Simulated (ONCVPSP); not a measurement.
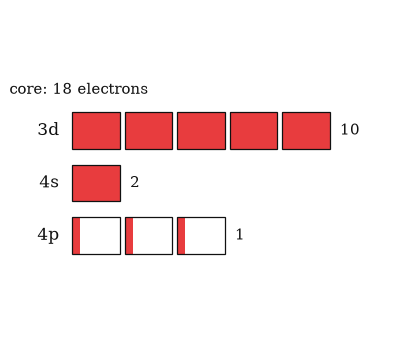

Figure 1. The valence shells of the reference configuration: a box for each of the 2l + 1 orbitals, shaded by the share of the shell that is filled, with the electron count at the right.

# Pseudopotential generation, with input and output: Ga

Gallium (Ga, Z = 31), core [Ar], reference valence 3d10 4s2 4p1, valence charge 13. Computed at this level: ONCV potential, PBE, scalar-relativistic, made with ONCVPSP 4.0.1.

Key numbers:

- outcome: generated, with a ghost state
- cutoffs needed: 75 Ha and 84 Ha (the cutoffs at which the residual kinetic energy of the hardest occupied pseudo-wave falls to 1 and 0.1 mHa per electron)
- ghost test: GHOST(-) flagged for s at -20.2 eV; GHOST(+) flagged for p at 145.3 eV
- configuration tests: 2 of 4 tests not solved
- rms error of d²Exc/dni dnj: 5.75 mHa without and 3.02 mHa with the model core
- largest excitation error among the tests solved: -4.7 meV (all-electron minus pseudo) for 3d10 4s1 4p0
- range over which the phases arctan(r R′/R) at the test radius agree within 0.05 rad (a looser test near the poles than one of phase shifts): s: between about -0.6 and 3.7 Ha; p: up to about 4.5 Ha; d: over the whole range computed; f: not judged, local potential alone
- hardware: 1 CPU thread, shared host
- wall time: 4.1 s

Notes:

The potential has a bound ghost state, so it can't be used as it stands. Warnings of the program, in the generation or the tests: psatom: WARNING lschvkbb convergence error n,l,iter= 1 0 42; psatom: WARNING lschvkbb convergence error n,l,iter= 2 1 4.

Input file:
```
# ATOM AND REFERENCE CONFIGURATION
# atsym  z   nc   nv     iexc    psfile
  Ga 31.00    5    3        4      upf
#
#   n    l    f
    1    0    2.00
    2    0    2.00
    2    1    6.00
    3    0    2.00
    3    1    6.00
    3    2   10.00
    4    0    2.00
    4    1    1.00
#
# PSEUDOPOTENTIAL AND OPTIMIZATION
# lmax
    2
#
#   l,   rc,      ep,       ncon, nbas, qcut
    0    1.90    0.00    4    8    2.90
    1    2.25    0.00    4    8    3.40
    2    1.30    0.00    5   10   14.10
#
# LOCAL POTENTIAL
# lloc, lpopt,  rc(5),   dvloc0
    4    5    1.20    0.00
#
# VANDERBILT-KLEINMAN-BYLANDER PROJECTORs
# l, nproj, debl
    0    1    1.90
    1    2    2.80
    2    2    3.60
#
# MODEL CORE CHARGE
# icmod, fcfact, rcfact
    3    5.50    1.25
#
# LOG DERIVATIVE ANALYSIS
# epsh1, epsh2, depsh
   -2.00    5.00    0.02
#
# OUTPUT GRID
# rlmax, drl
    6.00    0.01
#
# TEST CONFIGURATIONS
# ncnf
    4
# nvcnf
#   n    l    f
    3
    3    2   10.00
    4    0    2.00
    4    1    0.00
#
    3
    3    2   10.00
    4    0    1.00
    4    1    0.00
#
    3
    3    2   10.00
    4    0    0.00
    4    1    0.00
#
    3
    3    2    9.00
    4    0    2.00
    4    1    2.00
#
```

Launched with:
```bash
oncvpsp.x < Ga.dat > Ga.out
```

Log (extracts):
```
ONCVPSP  (Optimized Norm-Conservinng Vanderbilt PSeudopotential)
scalar-relativistic version 4.0.1

#   n    l    f        energy (Ha)
    1    0    2.00    -3.7594425E+02
    2    0    2.00    -4.6389588E+01
    2    1    6.00    -4.0381495E+01
    3    0    2.00    -5.4435284E+00
    3    1    6.00    -3.6330117E+00
    3    2   10.00    -7.0391502E-01
    4    0    2.00    -3.2885947E-01
    4    1    1.00    -9.4783800E-02

Reference configufation results
  iterations    31
  all-electron total energy (Ha)   -1.94393780D+03

Begin loop to  construct optimized pseudo wave functions
and semi-local pseudopoentials for all angular momenta

Calculating optimized projector #   1

 for l=   0

    Fraction of norm inside rc  0.351943
    Optimizing pswf for qcut=   2.91 a_B^-1,  ecut=   4.23 Ha
    Residual kinetic energy error=  8.06D-03 Ha

    Energy error per electron        Cutoff
         Ha          eV             Ha
         0.01000     0.27211        3.94
         0.00100     0.02721       23.10
         0.00010     0.00272       46.10
         0.00001     0.00027       53.84

   Wellstate for l =  1  n =  6
     eigenvalue =   2.7052
     asymptotic potential =   3.2052
     half-point radius =  3.7354

Calculating optimized projector #   1

 for l=   1

    Fraction of norm inside rc  0.235374
    Optimizing pswf for qcut=   3.39 a_B^-1,  ecut=   5.75 Ha
    Residual kinetic energy error=  2.09D-04 Ha

    Energy error per electron        Cutoff
         Ha          eV             Ha
         0.01000     0.27211        1.34
         0.00100     0.02721        2.57
         0.00010     0.00272        9.85
         0.00001     0.00027       36.15

Calculating optimized projector #   2

 for l=   1

    Fraction of norm inside rc  0.171069
    Optimizing pswf for qcut=   3.39 a_B^-1,  ecut=   5.75 Ha
    Residual kinetic energy error=  3.01D-02 Ha

    Energy error per electron        Cutoff
         Ha          eV             Ha
         0.01000     0.27211        7.26
         0.00100     0.02721       23.15
         0.00010     0.00272       48.01
         0.00001     0.00027       54.57

   Wellstate for l =  2  n =  5
     eigenvalue =   2.8961
     asymptotic potential =   3.3961
     half-point radius =  2.7932

Calculating optimized projector #   1

 for l=   2

    Fraction of norm inside rc  0.874060
    Optimizing pswf for qcut=  14.10 a_B^-1,  ecut=  99.47 Ha
    Residual kinetic energy error=  5.04D-07 Ha

    Energy error per electron        Cutoff
         Ha          eV             Ha
         0.01000     0.27211       64.16
         0.00100     0.02721       75.35
         0.00010     0.00272       84.29
         0.00001     0.00027       91.42

Calculating optimized projector #   2

 for l=   2

    Fraction of norm inside rc  0.104038
    Optimizing pswf for qcut=  14.10 a_B^-1,  ecut=  99.47 Ha
    Residual kinetic energy error=  2.47D-06 Ha

    Energy error per electron        Cutoff
         Ha          eV             Ha
         0.01000     0.27211       62.41
         0.00100     0.02721       75.92
         0.00010     0.00272       86.04
         0.00001     0.00027       94.49

Construct Vanderbilt / Kleinmman-Bylander projectors

B matrix Hermiticity error, ll=   1
   1   2   -9.4104E-05

  Orthonormal projector coefficients  4.9141E+00  7.0010E-01

B matrix Hermiticity error, ll=   2
   1   2   -4.4529E-04

  Orthonormal projector coefficients -1.7441E+01 -4.9768E+00

Model core correction analysis
  based on d2Exc/dn_idn_j

d2excae - all-electron derivatives

   -3.047205D-02   -5.957693D-03   -2.348697D-03
   -5.956985D-03   -3.252014D-02   -2.437352D-02
   -2.348232D-03   -2.437046D-02   -2.832252D-02

d2excps - pseudofunction derivatives with no core correction

   -4.764926D-02   -6.736894D-03   -2.432816D-03
   -6.735914D-03   -3.331090D-02   -2.470181D-02
   -2.432330D-03   -2.469935D-02   -2.845755D-02

rms 2nd derivative error    5.745954E-03

rmatch, rhocmatch    0.5476   48.2127

Teter function model core charge with specified parameters

d2excps - pseudofunction derivatives with core correction

   -3.943571D-02   -6.598354D-03   -2.417665D-03
   -6.597355D-03   -3.329964D-02   -2.469885D-02
   -2.417175D-03   -2.469638D-02   -2.845663D-02

rms 2nd derivative error    3.018735E-03

Pseudoatom total energy  -75.131369

Diagnostic tests using Vanderbilt-Kleinman-Bylander pseudopotentials
  1 or more projectors used as specified by nproj input data

   l    rcore       rmatch      e in        delta e   norm test  slope test

   0   1.9004948   1.9581979  -0.3288595  -0.0000014   1.0000000   1.0000377

   1   2.2605188   2.3291530  -0.0947838   0.0000001   1.0000100   1.0000017
   1   2.2605188   2.3291530   2.7052162   0.0000347   1.0001828   1.0001828

   2   1.3037487   1.3433333  -0.7039150  -0.0000055   1.0001659   1.0001829
   2   1.3037487   1.3433333   2.8960850   0.0000946   1.0001967   1.0001967

 Testing for bound ghosts
   n   l    E NL Schr. Eq   E Basis Diag.   E Cutoff

       0                       -0.743476     51.67  WARNING - GHOST(-)
   1   0       -0.328861       -0.323269     51.67

   2   1       -0.094784       -0.081259     58.84

   3   2       -0.703921       -0.703196    326.45

 Testing for highly-localized positive-energy ghosts
       l    <radius>/rc     E Basis Diag.   E Cutoff

       1        0.878750        5.338667     58.84  WARNING - GHOST(+)

Test configuration 0

   n   l     f        eae           eps        diff
   1   0  2.0000 -375.94425129
   2   0  2.0000  -46.38958798
   2   1  6.0000  -40.38149478
   3   0  2.0000   -5.44352838
   3   1  6.0000   -3.63301169
   3   2 10.0000   -0.70391502   -0.70392056   -5.54D-06
   4   0  2.0000   -0.32885947   -0.32886091   -1.44D-06
   4   1  1.0000   -0.09478380   -0.09478366    1.43D-07

    Total energies and differences
      AE_ref= -1.94393780D+03  AE_tst= -1.94393780D+03  dif=  0.00D+00
      PS_ref= -7.51313695D+01  PS_tst= -7.51313695D+01  dif=  6.71D-11
      PSP excitation error= -6.71D-11

Test configuration 1

   n   l     f        eae           eps        diff
   1   0  2.0000 -376.25088414
   2   0  2.0000  -46.69347132
   2   1  6.0000  -40.68571976
   3   0  2.0000   -5.74784119
   3   1  6.0000   -3.93746457
   3   2 10.0000   -1.00775638   -1.00824964   -4.93D-04
   4   0  2.0000   -0.60019325   -0.60049635   -3.03D-04

    Total energies and differences
      AE_ref= -1.94393780D+03  AE_tst= -1.94372876D+03  dif=  2.09D-01
      PS_ref= -7.51313695D+01  PS_tst= -7.49222256D+01  dif=  2.09D-01
      PSP excitation error= -1.07D-04

Test configuration 2

   n   l     f        eae           eps        diff
   1   0  2.0000 -376.70002363
   2   0  2.0000  -47.13262576
   2   1  6.0000  -41.12570041
   3   0  2.0000   -6.19075951
   3   1  6.0000   -4.38038008
   3   2 10.0000   -1.44638641   -1.44682487   -4.38D-04
   4   0  1.0000   -0.95804225   -0.95714003    9.02D-04

    Total energies and differences
      AE_ref= -1.94393780D+03  AE_tst= -1.94295231D+03  dif=  9.85D-01
      PS_ref= -7.51313695D+01  PS_tst= -7.41457052D+01  dif=  9.86D-01
      PSP excitation error= -1.74D-04

Test configuration 3

psatom: WARNING lschvkbb convergence error n,l,iter=   2   1   4
ea(ii),et,emin,emax -1.031026E-01 -1.134129E-01 -1.134129E-01 -1.134129E-01
run_config: WARNING for fully non-local PS atom, stg. 1
 WARNING no output for configuration 4

Test configuration 4

psatom: WARNING lschvkbb convergence error n,l,iter=   1   0  42
ea(ii),et,emin,emax -3.988319E-01 -4.060846E-01 -4.060846E-01 -4.060846E-01
run_config: WARNING for fully non-local PS atom, stg. 1
 WARNING no output for configuration 5
```

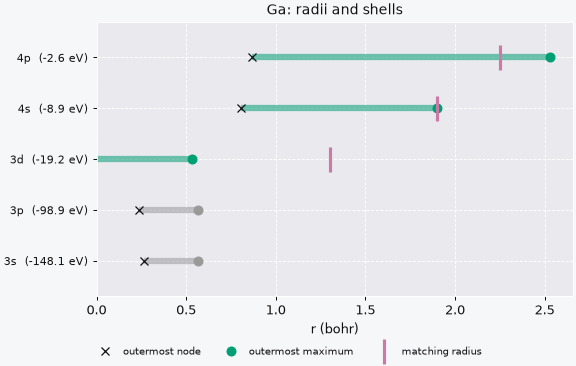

Figure 2. Outer shells of the all-electron reference atom: each bar runs from the outermost node (or the nucleus) to the outermost maximum of u(r); the tick is the radius chosen for the pseudo-wave. Shells without a tick have no pseudo-wave of their own. Levels, nodes and maxima are from ld1.x, scalar-relativistic.

- Radii against the shells: 3d: 1.30 bohr, outside the maximum; 4s: 1.90 bohr, outside the maximum; 4p: 2.25 bohr, between node and maximum.

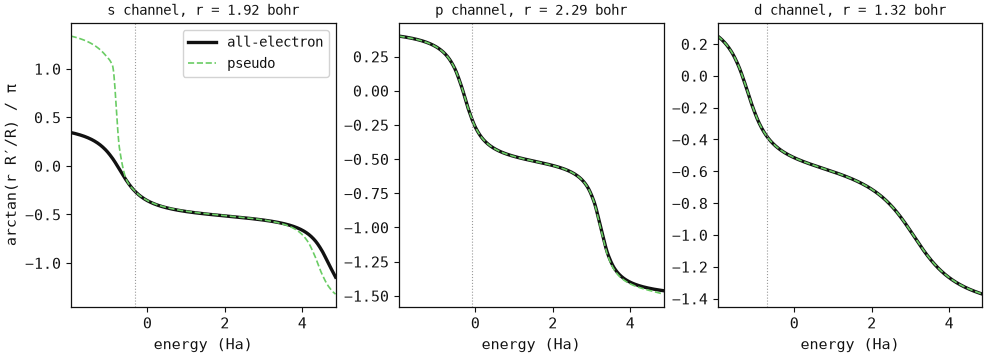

Figure 3. Unwrapped phase arctan(r R′/R) in units of π against energy, all-electron (solid) and pseudo (dashed); the pseudo phase is matched to the all-electron one at the reference energy. Here R(r) is the radial function. A near-vertical step is a level narrower than the spacing of the points behind the curves. The dotted line marks the reference energy of the channel. Not drawn: f: not judged.

- Ghost states: Going away from the reference energies, the phases part by more than π/2 in: s at about -0.8 Ha (below its reference energy, pseudo phase higher, at the flagged ghost). Such a step is either a state that only one of the two atoms has or an ordinary level shifted in energy. The separate test gives: GHOST(-) flagged for s at -20.2 eV; GHOST(+) flagged for p at 145.3 eV.
- Range over which the phases agree within 0.05 rad: s: between about -0.6 and 3.7 Ha; p: up to about 4.5 Ha; d: over the whole range drawn.

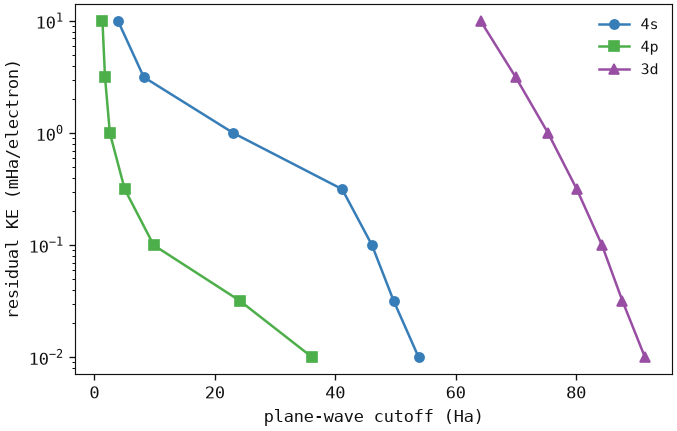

Figure 4. Residual kinetic energy of the pseudo-waves (the first of each channel, and further valence shells) beyond the plane-wave cutoff, as the generator prints it.

- Hardest wave at 1 mHa per electron: 3d, with rc = 1.30 bohr and qcut = 14.1 1/bohr. The optimisation minimises, but can't always remove, the kinetic energy above qcut²/2 = 99.4 Ha, and a larger rc would as a rule soften the wave at some cost in transferability.
- Cutoffs for the occupied states: 75 Ha for 1 mHa and 84 Ha for 0.1 mHa per electron. The first is set by 3d.
- Cutoffs for 1 mHa per electron: 3d: 75 Ha; 4s: 23 Ha; 4p: 2.6 Ha. The potential isn't sound: its ghost test gives GHOST(-) flagged for s at -20.2 eV; GHOST(+) flagged for p at 145.3 eV.

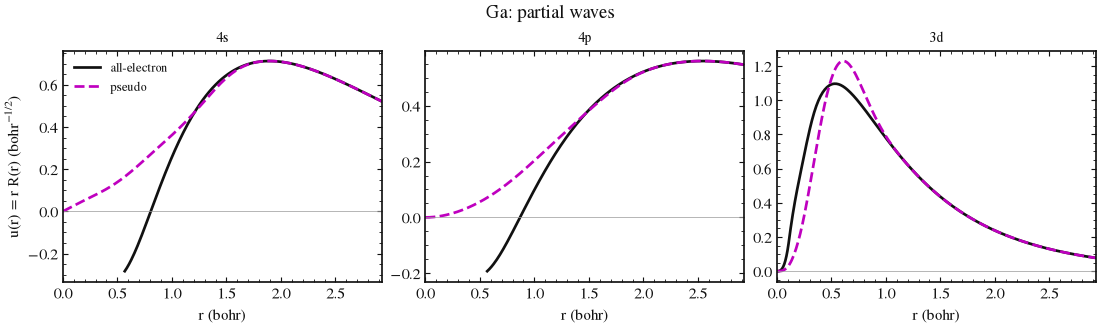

Figure 5. Partial waves u(r) = r R(r), all-electron (solid) and pseudo (dashed). The innermost oscillations of some all-electron curves aren't drawn. Reference configuration 3d10 4s2 4p1.

- Matching radii: 4s at 1.90 bohr; 4p at 2.25 bohr; 3d at 1.30 bohr. The curves merge smoothly, so the plot gives these only roughly.
- Nodes of the pseudo-waves: 4s has no node; 4p has no node; 3d has no node.
- Cutoffs needed: 75 Ha (loose) and 84 Ha (tight), as the cutoffs at which the residual kinetic energy of the hardest occupied pseudo-wave falls to 1 and 0.1 mHa per electron.
